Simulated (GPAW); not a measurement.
# In K-edge XANES of InRh (Pm-3m)

What does one-electron theory with a core hole give for the In K edge of InRh (Pm-3m)?

Calculated with GPAW 26.7.0; X-ray absorption from dipole matrix elements to empty bands, plane-wave PAW LDA.

### 1. Starting point

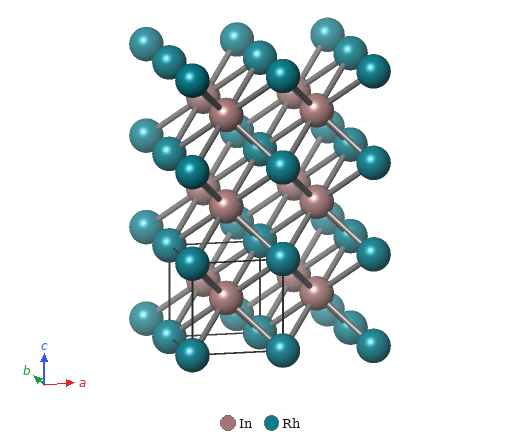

Start, viewed slightly off an axis; indium brown, rhodium blue. 2×2×3 cells are drawn. Some periodic images of atoms are drawn too.

As a file:

```cif
data_structure
_symmetry_space_group_name_H-M 'Pm-3m'
_symmetry_Int_Tables_number 221
_cell_length_a 3.1960
_cell_length_b 3.1960
_cell_length_c 3.1960
_cell_angle_alpha 90.000
_cell_angle_beta 90.000
_cell_angle_gamma 90.000
_cell_volume 32.65
loop_
_atom_site_label
_atom_site_type_symbol
_atom_site_symmetry_multiplicity
_atom_site_Wyckoff_symbol
_atom_site_fract_x
_atom_site_fract_y
_atom_site_fract_z
_atom_site_occupancy
In1 In 1 b 0.50000 0.50000 0.50000 1
Rh1 Rh 1 a 0.00000 0.00000 0.00000 1
```

### 2. Ground state of the crystal

The ground state comes first: it tells whether the system has a gap, which decides how the excited electron is treated.

File scf.py:

```python
import numpy as np
from ase import Atoms
from ase.parallel import parprint, paropen
from gpaw import GPAW, PW, FermiDirac, Mixer, MixerDif, setup_paths
from gpaw.test import gen
setup_paths.insert(0, '.')
gen('In', name='nch1s', xcname='LDA', corehole=(1, 0, 0), write_xml=True)
from gpaw.mpi import world
world.barrier()

atoms = Atoms('InRh',
    cell=[[3.196, 0, 0],
     [0, 3.196, 0],
     [0, 0, 3.196]],
    scaled_positions=[[0.5, 0.5, 0.5],
     [0, 0, 0]],
    pbc=True)
atoms.calc = calc = GPAW(legacy_gpaw=True, mode=PW(430, force_complex_dtype=True), xc='LDA', setups={0: 'nch1s'},
    kpts={'size': (8, 8, 8), 'gamma': True}, occupations=FermiDirac(0.05),
    charge=0, mixer=Mixer(0.1, 5, 50), maxiter=150,
    convergence={'density': 0.0001, 'eigenstates': 1e-6}, txt='scf.txt')
energy = atoms.get_potential_energy() + calc.get_reference_energy()
ef = calc.get_fermi_level()
out = dict(energy=energy, fermi=ef, forces=atoms.get_forces().tolist())
parprint(f'all-electron energy {energy:.4f} eV, Fermi level {ef:.4f} eV')
ev = np.array([[calc.get_eigenvalues(k, s) for k in range(len(calc.get_ibz_k_points()))] for s in range(calc.get_number_of_spins())])
out['homo'], out['lumo'], out['counts'] = ev[ev < ef].max(), ev[ev > ef].min(), sorted(set((ev < ef).sum((0, 2)).tolist()))
out['filled'] = (ev[:, 0] < ef).sum(1).tolist()
import json
with paropen('out.json', 'w') as f:
    json.dump(out, f)
```

Started as:

```
OMP_NUM_THREADS=1 mpirun -n 4 gpaw python scf.py
```

Numbers of over 12 decimals in the logs are rounded to 6 here.

Output:

```text
Input parameters:
  convergence: {density: 0.0001,
                eigenstates: 1e-06}
  kpts: {gamma: True,
         size: (8, 8, 8)}
  maxiter: 150
  mixer: {backend: pulay,
          beta: 0.1,
          method: separate,
          nmaxold: 5,
          weight: 50}
  mode: {ecut: 430.0,
         force_complex_dtype: True,
         name: pw}
  occupations: {fixmagmom: False,
                name: fermi-dirac,
                width: 0.05}
  setups: {0: nch1s}

Initialize ...

[... PAW data sets ...]

Reference energy: -289843.420655  # eV

Spin-paired calculation

[... convergence settings ...]
Symmetries present (total): 48
  [... symmetry matrices ...]

512 k-points: 8 x 8 x 8 Monkhorst-Pack grid + [1/16,1/16,1/16]
35 k-points in the irreducible part of the Brillouin zone
       k-points in crystal coordinates                weights
   0:     0.00000000    0.00000000    0.00000000          1/512
   1:     0.12500000    0.00000000    0.00000000          6/512
   2:     0.12500000    0.12500000    0.00000000         12/512
   3:     0.12500000    0.12500000    0.12500000          8/512
   4:     0.25000000    0.00000000    0.00000000          6/512
   5:     0.25000000    0.12500000    0.00000000         24/512
   6:     0.25000000    0.12500000    0.12500000         24/512
   7:     0.25000000    0.25000000    0.00000000         12/512
   8:     0.25000000    0.25000000    0.12500000         24/512
   9:     0.25000000    0.25000000    0.25000000          8/512
          ...
  34:     0.50000000    0.50000000    0.50000000          1/512

Wave functions: Plane wave expansion
  Cutoff energy: 430.000 eV
  Number of coefficients (min, max): 642, 691
  Pulay-stress correction: 0.000000 eV/Ang^3 (de/decut=0.000000)
  Using FFTW library
  Wavefunction extrapolation:
    Improved wavefunction reuse through dual PAW basis

Occupation numbers: Fermi-Dirac:
  width: 0.0500  # eV

Eigensolver
   Davidson(niter=2)

Densities:
  Coarse grid: 16*16*16 grid
  Fine grid: 32*32*32 grid
  Total Charge: 0.000000

Density mixing:
  Method: separate
  Backend: pulay
  Linear mixing parameter: 0.1
  old densities: 5
  Width of damping distribution: 1.1
  Damping of long wavelength oscillations: 50

[... Hamiltonian set-up ...]
Number of atoms: 2
Number of atomic orbitals: 21
Number of bands in calculation: 21
Number of valence electrons: 28
Bands to converge: occupied

... initialized

Initializing position-dependent things.

Density initialized from atomic densities
Creating initial wave functions:
  21 bands from LCAO basis set

Positions:
   0 In     1.598000    1.598000    1.598000    ( 0.0000,  0.0000,  0.0000)
   1 Rh     0.000000    0.000000    0.000000    ( 0.0000,  0.0000,  0.0000)

Unit cell:
           periodic     x           y           z      points  spacing
  1. axis:    yes    3.196000    0.000000    0.000000    16     0.1998
  2. axis:    yes    0.000000    3.196000    0.000000    16     0.1998
  3. axis:    yes    0.000000    0.000000    3.196000    16     0.1998

  Lengths:   3.196000   3.196000   3.196000
  Angles:   90.000000  90.000000  90.000000

Effective grid spacing dv^(1/3) = 0.1998

iter:   1   -13.331974
iter:   2   -13.239062   -1.78  -1.46
iter:   3   -13.041976   -1.92  -1.51
iter:   4   -13.248418   -2.06  -1.93
iter:   5   -13.013592   -2.01  -1.71
iter:   6   -13.015184   -3.74  -2.48
iter:   7   -13.011132c  -3.71  -2.48
iter:   8   -13.008828c  -3.19  -2.66
iter:   9   -13.003832c  -4.31  -2.47
iter:  10   -13.002556c  -4.63  -2.67
iter:  11   -13.001761c  -4.29  -2.81
iter:  12   -13.001364c  -5.56  -3.31
iter:  13   -13.001195c  -5.58  -3.55
iter:  14   -13.001184c  -5.69  -3.65
iter:  15   -13.001185c  -7.26c -3.91
iter:  16   -13.001201c  -6.40c -3.89
iter:  17   -13.001175c  -6.24c -4.01c

Converged after 17 iterations.

Dipole moment: (-0.000000, 0.000000, -0.000000) |e|*Ang

Energy contributions relative to reference atoms: (reference = -289843.420655)

Kinetic:        +14.520302
Potential:      -13.090628
External:        +0.000000
XC:             -14.417881
Entropy (-ST):   -0.010852
Local:           -0.007542
SIC:             +0.000000
--------------------------
Free energy:    -13.006601
Extrapolated:   -13.001175

Showing only first 2 kpts
 Kpt  Band  Eigenvalues  Occupancy
  0    12      9.59259    2.00000
  0    13      9.59259    2.00000
  0    14     15.26241    0.00000
  0    15     15.26241    0.00000

  1    12      9.31603    2.00000
  1    13      9.57576    2.00000
  1    14     13.90105    0.00000
  1    15     15.87176    0.00000

Fermi level: 10.79586

No gap
No difference between direct/indirect transitions

Forces in eV/Ang:
  0 In    0.00000    0.00000    0.00000
  1 Rh   -0.00000    0.00000    0.00000
Scalar-relativistic atomic LDA calculation for In (Indium, Z=49)
Core hole in 1s state (1s occupation: 2.0)
750 radial gridpoints.
|------------------------------------------------|
|------------------------------------------------|
[... the atom generator's iteration count ...]

Energy contributions:
-------------------------
Kinetic:    +6115.706985
XC:          -154.227029
Potential: -11835.281838
-------------------------
Total:      -5873.801881

state      eigenvalue         ekin         rmax
-----------------------------------------------
1s^2.0 : -1017.581163  1293.631098        0.019
2s^2.0 :  -152.446255   268.061049        0.109
2p^6.0 :  -137.031768   255.000706        0.087
3s^2.0 :   -28.909165    75.654698        0.316
3p^6.0 :   -23.842856    70.276235        0.309
3d^10.0:   -15.913640    63.755979        0.258
4s^2.0 :    -4.386138    20.023956        0.769
4p^6.0 :    -2.868927    16.821852        0.815
4d^10.0:    -0.688051    10.519707        0.931
5s^2.0 :    -0.311406     2.273089        2.145
5p^1.0 :    -0.099218     1.069591        2.831
-----------------------------------------------
(units: Bohr and Hartree)

Generating PAW setup
Kinetic energy of the core from tauc = 6169.397021903887
Cutoffs:
rc(s)=2.240
rc(p)=2.350
rc(d)=2.170
rc(vbar)=2.230
rc(comp)=2.150
rc(nct)=2.350

Kinetic energy of the core states: 6004.894149
Charge: 0.0
Core electrons: 36.0
Valence electrons: 13.0
Pseudo-core charge: 0.566428
Shape function alpha=2.163
Pseudo-electron charge 6.831912
state    eigenvalue         norm
--------------------------------
5s(2) :    -0.311406     1.087807
*s    :     0.688594
5p(1) :    -0.099218     1.008179
*p    :     0.900782
4d(10):    -0.688051     0.308169
*d    :     0.311949
--------------------------------

Diagonalizing with gridspacing h=0.050

state   all-electron     PAW
-------------------------------
5s:      -0.311406    -0.312130
5p:      -0.099218    -0.099945
4d:      -0.688051    -0.689005
*f:                    0.063553
-------------------------------
all-electron energy -289856.4218 eV, Fermi level 10.7959 eV
```

Elapsed: 5.2 s, on 4 MPI ranks of AMD EPYC 9R14 (Zen 4), shared host; peak memory 0.17 GiB; 20 s of CPU time.

The mesh shows no gap, so the system is treated as a metal and the core electron is put at the Fermi level (neutral cell).

### 3. Spectrum without a core hole, In atom 1

Without a hole the spectrum is the empty density of states of the right symmetry on the absorber, weighted by matrix elements. It needs only the small cell and serves as the baseline. The data set with a hole of occupation 0 only carries the core orbital.

The absorber has 8 Rh at 2.77 Å and 6 In at 3.20 Å (cube and octahedron, as in bcc, site symmetry m-3m).

File xas.py:

```python
import numpy as np
from ase import Atoms
from ase.parallel import parprint, paropen
from gpaw import GPAW, PW, FermiDirac, Mixer, MixerDif, setup_paths
from gpaw.test import gen
setup_paths.insert(0, '.')
gen('In', name='nch1s', xcname='LDA', corehole=(1, 0, 0), write_xml=True)
from gpaw.mpi import world
world.barrier()

atoms = Atoms('InRh',
    cell=[[3.196, 0, 0],
     [0, 3.196, 0],
     [0, 0, 3.196]],
    scaled_positions=[[0.5, 0.5, 0.5],
     [0, 0, 0]],
    pbc=True)
atoms.calc = calc = GPAW(legacy_gpaw=True, mode=PW(430, force_complex_dtype=True), xc='LDA', setups={0: 'nch1s'},
    kpts={'size': (11, 11, 11), 'gamma': True}, occupations=FermiDirac(0.1),
    charge=0, mixer=Mixer(0.1, 5, 50), maxiter=150,
    convergence={'density': 0.0001, 'eigenstates': 1e-6}, txt='scf.txt')
energy = atoms.get_potential_energy() + calc.get_reference_energy()
ef = calc.get_fermi_level()
out = dict(energy=energy, fermi=ef, forces=atoms.get_forces().tolist())
parprint(f'all-electron energy {energy:.4f} eV, Fermi level {ef:.4f} eV')
ev = np.array([[calc.get_eigenvalues(k, s) for k in range(len(calc.get_ibz_k_points()))] for s in range(calc.get_number_of_spins())])
out['homo'], out['lumo'], out['counts'] = ev[ev < ef].max(), ev[ev > ef].min(), sorted(set((ev < ef).sum((0, 2)).tolist()))
out['filled'] = (ev[:, 0] < ef).sum(1).tolist()

from ase.units import Ha
from gpaw.xas import dipole_matrix_elements
nb = int(calc.get_number_of_electrons() / 2) + 28
top = nb
nscf = calc.fixed_density(kpts={'size': (8, 8, 8), 'gamma': True},
    convergence={'eigenstates': 1.0}, txt='nscf.txt')
nscf.diagonalize_full_hamiltonian(nbands=nb)
cell = atoms.cell.array
ops = [cell.T @ U.T @ np.linalg.inv(cell.T) for U in nscf.wfs.kd.symmetry.op_scc]
E = np.arange(-25, 34, 0.1)
fwhm = np.interp(E, [4, 25], [7.91, 7.91])
Y, X, zero, highest = 0, 0, 1e9, 1e9
for spin in range(nscf.get_number_of_spins()):
    wfs = nscf.wfs
    mine = wfs.bd.get_slice()  # this rank's bands
    A = dipole_matrix_elements(wfs.setups[0])
    eps = np.zeros((wfs.kd.nibzkpts, nb))
    d = np.zeros((3, A.shape[1], wfs.kd.nibzkpts, nb), complex)
    for kpt in wfs.kpt_u:
        if kpt.s == spin and 0 in kpt.P_ani:
            eps[kpt.k, mine] = kpt.eps_n * Ha
            d[:, :, kpt.k, mine] = (kpt.weight * wfs.nspins / 2) ** 0.5 * np.inner(A, kpt.P_ani[0])
    world.sum(eps)
    world.sum(d)
    T = np.einsum('amkn,bmkn->abkn', d, d.conj()).real
    T = sum(np.einsum('ai,ijkn,bj->abkn', R, T, R) for R in ops) / len(ops)
    empty = eps > ef
    zero, highest = min(zero, eps[empty].min()), min(highest, eps[:, top - 1].min())
    lines = [(eps, T, empty)] if spin == 0 else lines + [(eps, T, empty)]
for eps, T, empty in lines:
    f = np.einsum('aakn->akn', T).reshape(3, -1)
    x = eps.ravel() - zero
    w = np.interp(x, E, fwhm) / 2.35482
    g = np.exp(-0.5 * ((E[:, None] - x) / w) ** 2) / (w * (2 * np.pi) ** 0.5)
    Y = Y + (f * empty.ravel()) @ g.T
    X = X + (f * ~empty.ravel()) @ g.T
out.update(E=E.round(2).tolist(), xas=Y.tolist(), xes=X.tolist(), zero=zero, valid=highest - zero, nk=len(eps), nb=nb)
for i in range(0, len(E), 10):
    parprint(f'{E[i]:7.2f}', *(f'{v:10.3e}' for v in Y[:, i]))
import json
with paropen('out.json', 'w') as f:
    json.dump(out, f)
```

Started as:

```
OMP_NUM_THREADS=1 mpirun -n 4 gpaw python xas.py
```

Output:

```text
Input parameters:
  convergence: {density: 0.0001,
                eigenstates: 1e-06}
  kpts: {gamma: True,
         size: (11, 11, 11)}
  maxiter: 150
  mixer: {backend: pulay,
          beta: 0.1,
          method: separate,
          nmaxold: 5,
          weight: 50}
  mode: {ecut: 430.0,
         force_complex_dtype: True,
         name: pw}
  occupations: {fixmagmom: False,
                name: fermi-dirac,
[...]
*d    :     0.311949
--------------------------------

Diagonalizing with gridspacing h=0.050

state   all-electron     PAW
-------------------------------
5s:      -0.311406    -0.312130
5p:      -0.099218    -0.099945
4d:      -0.688051    -0.689005
*f:                    0.063553
-------------------------------
all-electron energy -289856.4158 eV, Fermi level 10.7592 eV
[...]
32.00  1.807e-08  1.807e-08  1.807e-08
  33.00  1.764e-08  1.764e-08  1.764e-08
[key lines of the parts left out:]
Converged after 17 iterations.
Dipole moment: (0.000000, 0.000000, -0.000000) |e|*Ang
Free energy:    -13.012678
Fermi level: 10.75920
```

The job ended after 9 s (4 MPI ranks; peak memory 0.24 GiB).

The In K spectrum, In atom 1, no core hole (energy from the lowest empty level; intensity scaled to a mean of 1 over the first 20 eV):

| E (eV) | intensity |
| --- | --- |
| -2.0 | 0.19 |
| -0.5 | 0.32 |
| 1.0 | 0.50 |
| 2.5 | 0.70 |
| 4.0 | 0.91 |
| 5.5 | 1.09 |
| 7.0 | 1.22 |
| 8.5 | 1.27 |
| 10.0 | 1.24 |
| 11.5 | 1.18 |
| 13.0 | 1.10 |
| 14.5 | 1.03 |
| 16.0 | 0.97 |
| 17.5 | 0.94 |
| 19.0 | 0.93 |
| 20.5 | 0.93 |
| 22.0 | 0.94 |
| 23.5 | 0.97 |
| 25.0 | 0.99 |
| 26.5 | 1.02 |
| 28.0 | 1.05 |
| 29.5 | 1.05 |
| 31.0 | 1.04 |

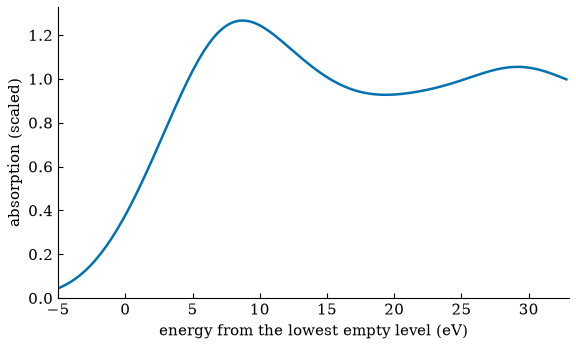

The In K edge, In atom 1, no core hole: main maxima at 8.8 and 29.2 eV.

Main maxima below 30 eV (height): 8.8 eV (1.27) and 29.2 eV (1.05). A K edge sees empty p states on the absorber.

The same matrix elements for filled bands give the In K emission of In atom 1 (ground-state approximation; energy from the lowest empty level, largest value 1):

| E (eV) | emission |
| --- | --- |
| -24.0 | 0.00 |
| -22.5 | 0.00 |
| -21.0 | 0.00 |
| -19.5 | 0.00 |
| -18.0 | 0.00 |
| -16.5 | 0.01 |
| -15.0 | 0.02 |
| -13.5 | 0.04 |
| -12.0 | 0.09 |
| -10.5 | 0.19 |
| -9.0 | 0.35 |
| -7.5 | 0.58 |
| -6.0 | 0.81 |
| -4.5 | 0.97 |
| -3.0 | 0.99 |
| -1.5 | 0.85 |
| 0.0 | 0.62 |
| 1.5 | 0.38 |
| 3.0 | 0.20 |

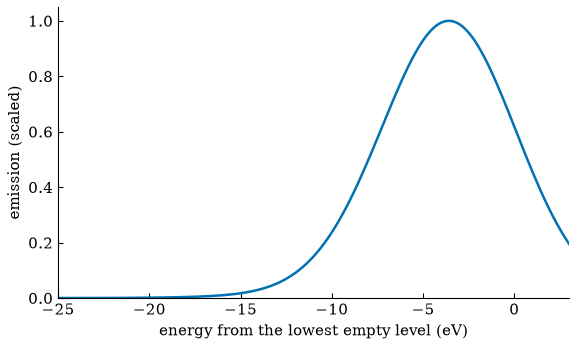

X-ray emission from the filled bands.

Emission maxima: -3.6 eV (1.00).

### 4. Reference energy of the supercell

The photon energy needs a difference of total energies, so the cell and mesh of the coming hole run are first run without a hole.

scf.py, as its differences from that of step 2:

```diff
@@ -10,11 +10,17 @@
 
-atoms = Atoms('InRh',
-    cell=[[3.196, 0, 0],
-     [0, 3.196, 0],
-     [0, 0, 3.196]],
-    scaled_positions=[[0.5, 0.5, 0.5],
-     [0, 0, 0]],
+atoms = Atoms('In4Rh4',
+    cell=[[3.196, 3.196, 3.196],
+     [-3.196, 3.196, -3.196],
+     [-3.196, 3.196, 3.196]],
+    scaled_positions=[[0.5, 0, 0],
+     [0, 0.5, 0],
+     [0.5, 0.5, 0.5],
+     [0, 0, 0.5],
+     [0, 0, 0],
+     [0.5, 0.5, 0],
+     [0, 0.5, 0.5],
+     [0.5, 0, 0.5]],
     pbc=True)
 atoms.calc = calc = GPAW(legacy_gpaw=True, mode=PW(430, force_complex_dtype=True), xc='LDA', setups={0: 'nch1s'},
-    kpts={'size': (8, 8, 8), 'gamma': True}, occupations=FermiDirac(0.05),
+    kpts={'size': (6, 6, 6), 'gamma': True}, occupations=FermiDirac(0.1),
     charge=0, mixer=Mixer(0.1, 5, 50), maxiter=150,
```

Started as:

```
OMP_NUM_THREADS=1 mpirun -n 4 gpaw python scf.py
```

Output:

```text
Input parameters:
  convergence: {density: 0.0001,
                eigenstates: 1e-06}
  kpts: {gamma: True,
         size: (6, 6, 6)}
  maxiter: 150
  mixer: {backend: pulay,
          beta: 0.1,
          method: separate,
          nmaxold: 5,
          weight: 50}
  mode: {ecut: 430.0,
         force_complex_dtype: True,
         name: pw}
  occupations: {fixmagmom: False,
                name: fermi-dirac,
[...]
*s    :     0.688594
5p(1) :    -0.099218     1.008179
*p    :     0.900782
4d(10):    -0.688051     0.308169
*d    :     0.311949
--------------------------------

Diagonalizing with gridspacing h=0.050

state   all-electron     PAW
-------------------------------
5s:      -0.311406    -0.312130
5p:      -0.099218    -0.099945
4d:      -0.688051    -0.689005
*f:                    0.063553
-------------------------------
all-electron energy -1159425.7120 eV, Fermi level 10.7435 eV
[key lines of the parts left out:]
Converged after 13 iterations.
Dipole moment: (0.000000, -0.000000, 0.000000) |e|*Ang
Free energy:    -52.085859
Fermi level: 10.74350
```

It took 27 s on 4 MPI ranks; peak memory 0.27 GiB.

Reference energy: -1159425.712 eV with the cores included.

(Part 1 of 3 ends here.)

[Banner, clock and machine lines of the logs are left out without a mark of their own.]

[Logs are printed without paths, hosts, clocks, repeated set-up lines and the standing remarks that a program may print on its own settings, such as how far it seeks lower states.]

[Hosts, paths, dates, database ids (printed as entryN), source tags and the programs' standing remarks are cut or masked in the printed files.]

[Lists of maxima count a maximum above −3 eV only where it reaches 4 % of the highest in the window and stands out from its surroundings by 2 % of it (1.5 % where it reaches 55 %); shoulders and weaker maxima are passed over, and of the rest the first, up to two pre-edge ones and the few strongest are named.]
